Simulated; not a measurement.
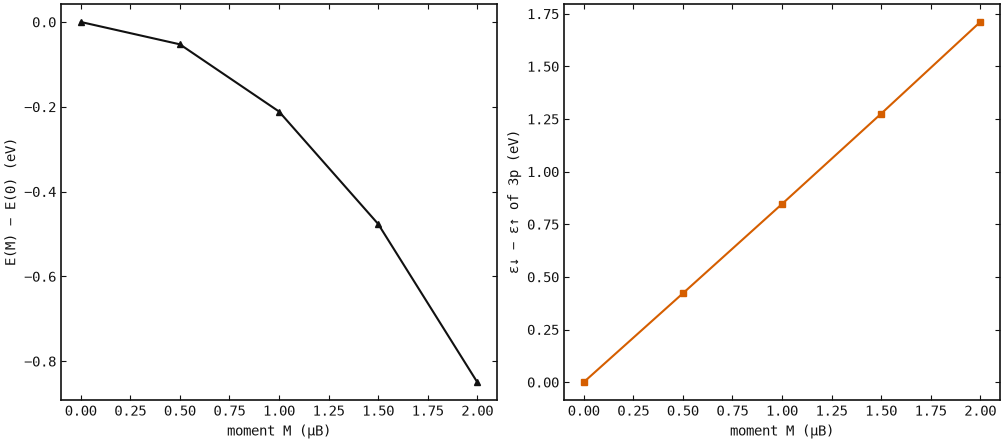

For S in [Ne] 3s2 3p4, the spin moment of the 3p shell is fixed at a series of values. All numbers are computed, not measured: non-relativistic Kohn-Sham, PBE, spin-polarised, spherical densities, point nucleus (the in-house radial solver). The plot shows the energy and the exchange splitting.

Q: Describe both curves.

A: The energy falls with the moment, to −0.849 eV at M = 2 μB, the largest moment run, in line with Hund's first rule (at fractional spins the functional's fractional-spin error adds to the fall). A fit E = −I M²/4 gives an exchange integral I of about 0.85 eV, and the exchange splitting grows nearly in proportion to M, to 1.71 eV (0.86 eV per μB).

Cost: 5 timed runs behind this took 0.08 s of wall time each, on one thread (processor not recorded).
